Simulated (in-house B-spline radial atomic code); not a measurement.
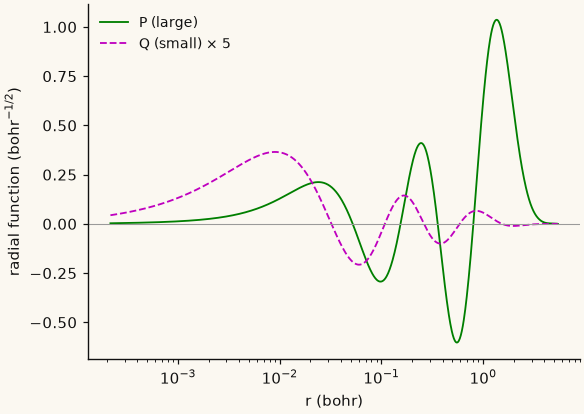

The uranium ion U¹⁰⁺ in the configuration [Xe] 4f14 5d10 6s2 6p2 (open shells shared over both j by 2j + 1). Method: Dirac-Coulomb OLYP, spherical fractional occupations, Fermi nucleus, basis-set limit; computed with an in-house B-spline radial code.

```
Z = 92
electrons = 82.0
configuration = [Xe] 4f14 5d10 6s2 6p2
hamiltonian = dirac
method = optx,lyp
spin_polarised = False
nucleus = fermi
rms_radius = 5.8571
mass_number = 238
atomic_mass = 238.050786936
speed_of_light = 137.035999084
```

The plot shows the large and small radial components of one occupied spinor.

> Which spinor (n, l, j) is it?

It is 6p1/2. The spinor has κ = 1: the large component has l = 1 and 4 radial nodes (r = 0.0523, 0.155, 0.359 and 0.803 bohr), the small one has l = 0. The small component carries 0.034 % of the norm; ⟨r⟩ = 1.42 bohr and the eigenvalue is −152.5 eV. The nodes of P give n − l − 1 and its extent picks the shell; Q has as many nodes as P for κ < 0 and one more for κ > 0.

Cost: the run behind this needed 2 s on one thread (processor not recorded).
